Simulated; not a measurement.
## Run report: C$_{2}$H$_{10}$OSi, geometry relaxation (part 2 of 2)

Continued. System: C$_{2}$H$_{10}$OSi. Method: RKS PBE0-D4/def2-TZVP. The geometry is a transition state displaced along its imaginary mode. The reaction was set up to form Si1–O7 and H2–H6 and to break Si1–H2 and H6–O7 (atoms counted from 1 in the order of the input); sticks are drawn by distance alone.

Geometry of the input (Å):
```
Si -0.1450  0.2515  0.2788
H  1.6272  -0.3055  -0.2724
C  -0.5347  -1.5165  0.7966
C  -0.4481  0.6323  -1.5476
H  -1.1585  1.0722  0.9489
H  1.7646  0.2382  0.2784
O  1.1900  1.0333  1.2433
H  -1.6241  -1.6380  0.8414
H  -0.1556  -1.6925  1.8059
H  -0.1331  -2.2951  0.1461
H  -1.5265  0.7605  -1.7030
H  0.0204  1.5838  -1.8144
H  -0.0873  -0.1210  -2.2506
H  1.2106  1.9968  1.2486
```

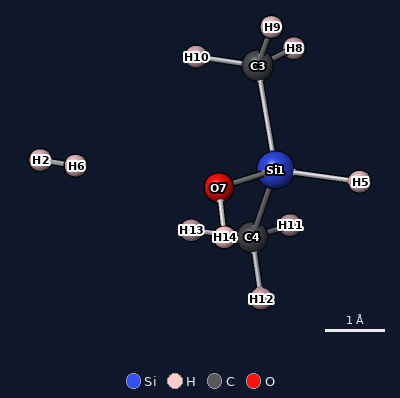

*The geometry at step 15 of the log (ball-and-stick view, seen at a tilt; atoms are numbered from 1 in the order of the input).*

## Trajectory as extended XYZ, continued
```
14
Properties=species:S:1:pos:R:3:forces:R:3 step=7 energy=-12156.84186
Si   -0.4728    0.4755    0.4585    0.2027  -0.1344  -0.0347
H     2.3717   -0.9009   -0.7420    0.0779  -0.0382  -0.0341
C    -0.5911   -1.3383    0.8637   -0.0692  -0.1081  -0.0514
C    -0.5154    0.7267   -1.3919   -0.0864  -0.0371  -0.1600
H    -1.6109    1.2138    1.0687   -0.0748   0.0936   0.0630
H     2.3910   -0.3625   -0.2250    0.0158  -0.0131  -0.0090
O     0.9426    1.0398    1.1281   -0.1872   0.1063   0.0041
H    -1.6241   -1.6867    0.7227    0.1920   0.0193   0.0027
H    -0.3038   -1.5363    1.9010   -0.0394   0.0313  -0.0727
H     0.0634   -1.9269    0.2072   -0.1220   0.0836   0.1387
H    -1.5492    0.6159   -1.7555    0.2490   0.0006   0.0263
H    -0.1629    1.7244   -1.6820   -0.0682  -0.1252   0.0493
H     0.1143   -0.0186   -1.9003   -0.1554   0.2027   0.0960
H     0.9473    1.9740    1.3469    0.0654  -0.0812  -0.0184
14
Properties=species:S:1:pos:R:3:forces:R:3 step=8 energy=-12156.87163
Si   -0.4918    0.4751    0.4584    0.0442  -0.0840  -0.0671
H     2.5635   -0.9523   -0.7628    0.0471  -0.0074  -0.0068
C    -0.6224   -1.3357    0.8731   -0.0017  -0.0597   0.0383
C    -0.5572    0.7440   -1.3892   -0.0027   0.0239  -0.0958
H    -1.6135    1.2308    1.0853   -0.0597   0.0370   0.0336
H     2.5153   -0.4138   -0.2465   -0.0082  -0.0167  -0.0140
O     0.9298    1.0309    1.1121   -0.0535   0.0071  -0.0085
H    -1.6385   -1.7024    0.6913    0.0575   0.0413  -0.0042
H    -0.3851   -1.5081    1.9270   -0.0304   0.0122  -0.0447
H     0.0629   -1.9396    0.2696   -0.0208   0.0776   0.0421
H    -1.5746    0.5920   -1.7683    0.0683   0.0009   0.0487
H    -0.2544    1.7629   -1.6538   -0.0414  -0.0539   0.0238
H     0.1044    0.0515   -1.9209   -0.0274   0.0642   0.0767
H     0.9618    1.9647    1.3248    0.0288  -0.0424  -0.0221
14
Properties=species:S:1:pos:R:3:forces:R:3 step=9 energy=-12156.89252
Si   -0.5182    0.4785    0.4632    0.1312   0.1621   0.1274
H     2.7368   -1.0201   -0.8127    0.0115   0.0107   0.0077
C    -0.6470   -1.3197    0.8908   -0.0625   0.0287  -0.0030
C    -0.5824    0.7646   -1.3758   -0.0301   0.0354   0.0745
H    -1.6253    1.2503    1.1099   -0.0070  -0.0159  -0.0274
H     2.5233   -0.5005   -0.3187    0.0102  -0.0154  -0.0109
O     0.9258    0.9957    1.0974   -0.0051   0.0238   0.0244
H    -1.6185   -1.7042    0.5712    0.0131  -0.0978  -0.0134
H    -0.5570   -1.4665    1.9691    0.0050  -0.0167  -0.0108
H     0.1413   -1.8893    0.3939   -0.0253  -0.0450   0.0088
H    -1.5608    0.4649   -1.7601    0.0161  -0.0273  -0.0955
H    -0.4403    1.8230   -1.6112   -0.0010  -0.0228  -0.0204
H     0.1961    0.1905   -1.8851   -0.0537   0.0099  -0.0271
H     1.0261    1.9327    1.2682   -0.0024  -0.0297  -0.0343
14
Properties=species:S:1:pos:R:3:forces:R:3 step=10 energy=-12156.89284
Si   -0.5213    0.4927    0.4950   -0.2143  -0.1666   0.0533
H     2.8217   -1.0139   -0.8417    0.0321  -0.0409  -0.0482
C    -0.6863   -1.3170    0.8976    0.1084   0.0695   0.0142
C    -0.6028    0.7763   -1.3412    0.1635   0.0283  -0.1634
H    -1.6381    1.2633    1.1219    0.0220   0.0169   0.0372
H     2.5620   -0.5140   -0.3531   -0.0219   0.0385   0.0522
O     0.9227    0.9791    1.1499   -0.0308   0.0041  -0.0850
H    -1.6058   -1.7458    0.4938   -0.0645   0.0804   0.0165
H    -0.6813   -1.4597    1.9795   -0.0024  -0.0766   0.0254
H     0.1484   -1.8789    0.4720    0.0540  -0.0002   0.0331
H    -1.5291    0.3950   -1.7779   -0.0870   0.0320   0.1087
H    -0.5343    1.8405   -1.5771   -0.0140   0.0423  -0.0548
H     0.2187    0.2670   -1.8505    0.0743   0.0106   0.0083
H     1.1255    1.9154    1.1319   -0.0194  -0.0383   0.0026
14
Properties=species:S:1:pos:R:3:forces:R:3 step=11 energy=-12156.89774
Si   -0.5537    0.4789    0.4923    0.2513  -0.1520  -0.1036
H     2.8614   -0.9828   -0.8076    0.0253  -0.0184  -0.0259
C    -0.6929   -1.3254    0.9052   -0.0127   0.0065  -0.0382
C    -0.6013    0.7917   -1.3435   -0.0805  -0.0548  -0.0375
H    -1.6459    1.2443    1.1373   -0.1658   0.1219   0.0940
H     2.5767   -0.4991   -0.3149   -0.0172   0.0123   0.0262
O     0.9105    0.9504    1.1108    0.0037   0.0738   0.0511
H    -1.6268   -1.7462    0.5253   -0.0212  -0.0099   0.0204
H    -0.6612   -1.4713    1.9860   -0.0187  -0.0278   0.0341
H     0.1358   -1.8836    0.4635    0.0115  -0.0006  -0.0083
H    -1.5436    0.4427   -1.7755   -0.0121   0.0239  -0.0085
H    -0.5070    1.8563   -1.5678   -0.0045   0.0427  -0.0212
H     0.2138    0.2656   -1.8455    0.0239  -0.0079  -0.0014
H     1.1343    1.8786    1.0346    0.0170  -0.0094   0.0188
14
Properties=species:S:1:pos:R:3:forces:R:3 step=12 energy=-12156.90152
Si   -0.5419    0.4817    0.4861    0.0633   0.0204   0.0294
H     2.9073   -0.9886   -0.8256   -0.0589   0.0750   0.0912
C    -0.6873   -1.3222    0.9031    0.0138   0.0174  -0.0088
C    -0.6089    0.7885   -1.3522    0.0016  -0.0131  -0.0015
H    -1.6460    1.2520    1.1311   -0.0270   0.0200   0.0151
H     2.5730   -0.5501   -0.3150    0.0658  -0.0718  -0.0872
O     0.9134    0.9694    1.1179   -0.0475  -0.0249  -0.0150
H    -1.6269   -1.7356    0.5293   -0.0111  -0.0067  -0.0034
H    -0.6540   -1.4714    1.9844   -0.0009  -0.0054   0.0023
H     0.1358   -1.8851    0.4565    0.0025  -0.0169  -0.0034
H    -1.5588    0.4437   -1.7697   -0.0130  -0.0026  -0.0034
H    -0.5145    1.8530   -1.5821    0.0024   0.0054  -0.0016
H     0.1995    0.2587   -1.8622    0.0031  -0.0031  -0.0122
H     1.1092    1.9063    1.0985    0.0059   0.0062  -0.0015
14
Properties=species:S:1:pos:R:3:forces:R:3 step=13 energy=-12156.90234
Si   -0.5433    0.4840    0.4875    0.0226  -0.0076  -0.0013
H     2.9255   -0.9880   -0.8092    0.0065  -0.0073  -0.0069
C    -0.6894   -1.3218    0.8987   -0.0021   0.0068   0.0033
C    -0.6160    0.7869   -1.3522   -0.0049   0.0054   0.0034
H    -1.6468    1.2561    1.1362    0.0024   0.0005  -0.0004
H     2.5975   -0.5418   -0.3072   -0.0023   0.0096   0.0107
O     0.9136    0.9677    1.1153   -0.0214  -0.0035  -0.0049
H    -1.6338   -1.7311    0.5311   -0.0014   0.0022   0.0003
H    -0.6484   -1.4768    1.9791   -0.0005  -0.0036  -0.0015
H     0.1272   -1.8875    0.4432    0.0001   0.0002  -0.0014
H    -1.5729    0.4522   -1.7631   -0.0004   0.0021   0.0031
H    -0.5106    1.8499   -1.5857   -0.0013  -0.0042  -0.0027
H     0.1830    0.2466   -1.8666   -0.0007  -0.0008  -0.0015
H     1.1143    1.9037    1.0930    0.0033   0.0001  -0.0003
14
Properties=species:S:1:pos:R:3:forces:R:3 step=14 energy=-12156.90263
Si   -0.5430    0.4829    0.4859   -0.0054  -0.0019  -0.0060
H     2.9505   -0.9805   -0.7910    0.0165  -0.0183  -0.0196
C    -0.6939   -1.3228    0.8957    0.0016   0.0088  -0.0001
C    -0.6253    0.7871   -1.3536    0.0128  -0.0181   0.0240
H    -1.6426    1.2580    1.1394    0.0114  -0.0051  -0.0031
H     2.6237   -0.5329   -0.2904   -0.0144   0.0196   0.0225
O     0.9169    0.9619    1.1083   -0.0009   0.0106  -0.0007
H    -1.6436   -1.7258    0.5357   -0.0106  -0.0029  -0.0055
H    -0.6444   -1.4817    1.9749    0.0012   0.0010   0.0076
H     0.1152   -1.8920    0.4314    0.0043  -0.0016  -0.0041
H    -1.5886    0.4628   -1.7561   -0.0189  -0.0082  -0.0068
H    -0.5110    1.8479   -1.5885    0.0030   0.0275  -0.0057
H     0.1637    0.2383   -1.8742    0.0000  -0.0022  -0.0025
H     1.1226    1.8969    1.0826   -0.0006  -0.0093   0.0000
14
Properties=species:S:1:pos:R:3:forces:R:3 step=15 energy=-12156.90288
Si   -0.5419    0.4811    0.4830   -0.0214   0.0000  -0.0097
H     2.9901   -0.9664   -0.7590    0.0114  -0.0090  -0.0092
C    -0.7004   -1.3242    0.8902   -0.0006  -0.0047   0.0004
C    -0.6399    0.7874   -1.3556    0.0087  -0.0141   0.0157
H    -1.6322    1.2610    1.1466    0.0127  -0.0060  -0.0047
H     2.6528   -0.5213   -0.2623   -0.0105   0.0088   0.0103
O     0.9246    0.9520    1.0948   -0.0072  -0.0630   0.0024
H    -1.6580   -1.7186    0.5402    0.0015  -0.0001  -0.0015
H    -0.6394   -1.4873    1.9684    0.0010   0.0030   0.0004
H     0.0987   -1.8984    0.4142   -0.0036   0.0031   0.0007
H    -1.6124    0.4746   -1.7463   -0.0015  -0.0031  -0.0030
H    -0.5159    1.8473   -1.5918    0.0010   0.0137  -0.0034
H     0.1364    0.2292   -1.8859   -0.0079   0.0040   0.0028
H     1.1377    1.8836    1.0636    0.0164   0.0674  -0.0011
14
Properties=species:S:1:pos:R:3:forces:R:3 step=16 energy=-12156.90306
Si   -0.5418    0.4798    0.4806   -0.0158   0.0067  -0.0085
H     3.0229   -0.9583   -0.7355   -0.0002   0.0046   0.0063
C    -0.7048   -1.3253    0.8866   -0.0017  -0.0092   0.0001
C    -0.6504    0.7885   -1.3568    0.0013  -0.0090   0.0059
H    -1.6245    1.2631    1.1518    0.0064  -0.0043  -0.0027
H     2.6679   -0.5182   -0.2456    0.0007  -0.0052  -0.0060
O     0.9298    0.9452    1.0842    0.0069  -0.0191   0.0016
H    -1.6670   -1.7146    0.5432    0.0071   0.0009   0.0012
H    -0.6362   -1.4902    1.9641    0.0002   0.0029  -0.0037
H     0.0880   -1.9024    0.4034   -0.0063   0.0045   0.0031
H    -1.6277    0.4812   -1.7406    0.0078   0.0005  -0.0008
H    -0.5223    1.8482   -1.5932   -0.0005   0.0022  -0.0004
H     0.1188    0.2264   -1.8935   -0.0085   0.0057   0.0045
H     1.1473    1.8767    1.0512    0.0025   0.0189  -0.0005
14
Properties=species:S:1:pos:R:3:forces:R:3 step=17 energy=-12156.90315
Si   -0.5424    0.4789    0.4783   -0.0057   0.0059  -0.0031
H     3.0598   -0.9527   -0.7104   -0.0154   0.0186   0.0213
C    -0.7090   -1.3259    0.8835   -0.0010  -0.0086  -0.0018
C    -0.6610    0.7906   -1.3577   -0.0036  -0.0034  -0.0024
H    -1.6178    1.2646    1.1573    0.0002   0.0008   0.0002
H     2.6786   -0.5188   -0.2338    0.0160  -0.0191  -0.0211
O     0.9348    0.9387    1.0735    0.0083   0.0060  -0.0016
H    -1.6746   -1.7118    0.5457    0.0071   0.0015   0.0026
H    -0.6339   -1.4918    1.9605   -0.0003   0.0017  -0.0043
H     0.0788   -1.9052    0.3947   -0.0047   0.0031   0.0035
H    -1.6411    0.4857   -1.7367    0.0095   0.0023   0.0019
H    -0.5321    1.8505   -1.5935   -0.0010  -0.0038   0.0012
H     0.1036    0.2276   -1.8998   -0.0042   0.0043   0.0036
H     1.1562    1.8697    1.0385   -0.0051  -0.0094   0.0001
14
Properties=species:S:1:pos:R:3:forces:R:3 step=18 energy=-12156.90319
Si   -0.5431    0.4790    0.4776   -0.0004   0.0044  -0.0017
H     3.0711   -0.9531   -0.7027   -0.0100   0.0112   0.0129
C    -0.7099   -1.3260    0.8826   -0.0017  -0.0040  -0.0013
C    -0.6644    0.7916   -1.3579   -0.0030  -0.0017  -0.0015
H    -1.6162    1.2656    1.1590   -0.0004   0.0001   0.0004
H     2.6822   -0.5208   -0.2314    0.0106  -0.0115  -0.0126
O     0.9359    0.9370    1.0698    0.0053   0.0038  -0.0012
H    -1.6760   -1.7115    0.5464    0.0034   0.0003   0.0015
H    -0.6332   -1.4918    1.9594   -0.0002   0.0008  -0.0019
H     0.0769   -1.9054    0.3926   -0.0019   0.0019   0.0018
H    -1.6445    0.4861   -1.7361    0.0043   0.0011   0.0004
H    -0.5367    1.8517   -1.5932   -0.0007  -0.0019   0.0010
H     0.1000    0.2298   -1.9011   -0.0012   0.0020   0.0020
H     1.1578    1.8679    1.0352   -0.0039  -0.0065   0.0001
14
Properties=species:S:1:pos:R:3:forces:R:3 step=19 energy=-12156.90322
Si   -0.5440    0.4792    0.4762    0.0037  -0.0010   0.0027
H     3.0864   -0.9561   -0.6910   -0.0006   0.0004   0.0009
C    -0.7112   -1.3258    0.8810   -0.0007   0.0024  -0.0005
C    -0.6704    0.7935   -1.3585   -0.0018   0.0035  -0.0006
H    -1.6135    1.2664    1.1623   -0.0007   0.0017   0.0003
H     2.6913   -0.5238   -0.2256    0.0007  -0.0006  -0.0006
O     0.9381    0.9344    1.0632   -0.0012  -0.0010  -0.0010
H    -1.6780   -1.7113    0.5470   -0.0015  -0.0004  -0.0004
H    -0.6322   -1.4913    1.9576    0.0001  -0.0005   0.0011
H     0.0744   -1.9053    0.3896    0.0024  -0.0016  -0.0009
H    -1.6498    0.4858   -1.7358   -0.0017  -0.0004  -0.0002
H    -0.5460    1.8543   -1.5925   -0.0004  -0.0013   0.0003
H     0.0949    0.2348   -1.9035    0.0029  -0.0014  -0.0012
H     1.1602    1.8652    1.0303   -0.0011   0.0001   0.0001
14
Properties=species:S:1:pos:R:3:forces:R:3 step=20 energy=-12156.90323
Si   -0.5440    0.4793    0.4755    0.0027   0.0003   0.0010
H     3.0928   -0.9581   -0.6844    0.0008  -0.0012  -0.0009
C    -0.7114   -1.3259    0.8799   -0.0004   0.0021   0.0005
C    -0.6734    0.7945   -1.3588    0.0000   0.0014  -0.0010
H    -1.6119    1.2673    1.1635   -0.0004  -0.0001   0.0008
H     2.6951   -0.5253   -0.2219   -0.0008   0.0009   0.0011
O     0.9393    0.9336    1.0601   -0.0012  -0.0013  -0.0005
H    -1.6786   -1.7110    0.5469   -0.0010  -0.0002  -0.0004
H    -0.6311   -1.4917    1.9563    0.0001  -0.0007   0.0007
H     0.0736   -1.9054    0.3874    0.0012  -0.0006  -0.0006
H    -1.6530    0.4859   -1.7350   -0.0012  -0.0005  -0.0001
H    -0.5504    1.8555   -1.5923   -0.0002  -0.0003   0.0002
H     0.0918    0.2368   -1.9050    0.0011  -0.0008  -0.0010
H     1.1612    1.8644    1.0278   -0.0006   0.0007   0.0001
14
Properties=species:S:1:pos:R:3:forces:R:3 step=21 energy=-12156.90323
Si   -0.5438    0.4797    0.4748    0.0003  -0.0005   0.0009
H     3.0978   -0.9613   -0.6775    0.0007  -0.0012  -0.0010
C    -0.7109   -1.3256    0.8786    0.0007   0.0002   0.0004
C    -0.6763    0.7955   -1.3592    0.0008  -0.0001  -0.0003
H    -1.6104    1.2674    1.1653    0.0003  -0.0001  -0.0006
H     2.6981   -0.5273   -0.2179   -0.0009   0.0010   0.0011
O     0.9405    0.9335    1.0571   -0.0007  -0.0005  -0.0005
H    -1.6786   -1.7106    0.5466    0.0000   0.0000  -0.0003
H    -0.6294   -1.4921    1.9549    0.0000  -0.0001  -0.0003
H     0.0735   -1.9051    0.3849   -0.0004   0.0001   0.0000
H    -1.6562    0.4859   -1.7342   -0.0002  -0.0003   0.0002
H    -0.5549    1.8567   -1.5925    0.0001   0.0005  -0.0003
H     0.0888    0.2389   -1.9068   -0.0009   0.0002   0.0003
H     1.1618    1.8645    1.0259    0.0001   0.0008   0.0002
14
Properties=species:S:1:pos:R:3:forces:R:3 step=22 energy=-12156.90323
Si   -0.5435    0.4800    0.4744   -0.0013   0.0004  -0.0007
H     3.0986   -0.9649   -0.6733    0.0001  -0.0005  -0.0003
C    -0.7098   -1.3255    0.8776    0.0007  -0.0007   0.0004
C    -0.6780    0.7963   -1.3595    0.0010  -0.0011   0.0004
H    -1.6098    1.2673    1.1659    0.0005  -0.0006  -0.0003
H     2.6989   -0.5294   -0.2150   -0.0003   0.0003   0.0004
O     0.9410    0.9343    1.0556    0.0001   0.0001   0.0000
H    -1.6776   -1.7105    0.5460    0.0004   0.0002  -0.0001
H    -0.6275   -1.4925    1.9538    0.0000   0.0002  -0.0006
H     0.0744   -1.9045    0.3832   -0.0008   0.0005   0.0002
H    -1.6579    0.4860   -1.7334    0.0003   0.0000   0.0001
H    -0.5575    1.8576   -1.5926    0.0001   0.0004  -0.0002
H     0.0871    0.2403   -1.9079   -0.0012   0.0005   0.0004
H     1.1615    1.8655    1.0253    0.0003   0.0004   0.0002
```

## Results in brief

```tsv
quantity	value
outcome	converged
total energy	−12156.9033 eV
mean-field energy	−12156.7007 eV
dispersion energy	−0.2026 eV
SCF solution under orbital rotations	stable
largest force (length of the vector) at the end	0.002 eV/Å
dipole moment	1.12 D
hardware	8 threads of Intel Xeon @ 2.50GHz, 180 GiB of memory available, shared host
wall time	67 s (CPU time 6.6 min)
peak memory	0.5 GiB
```
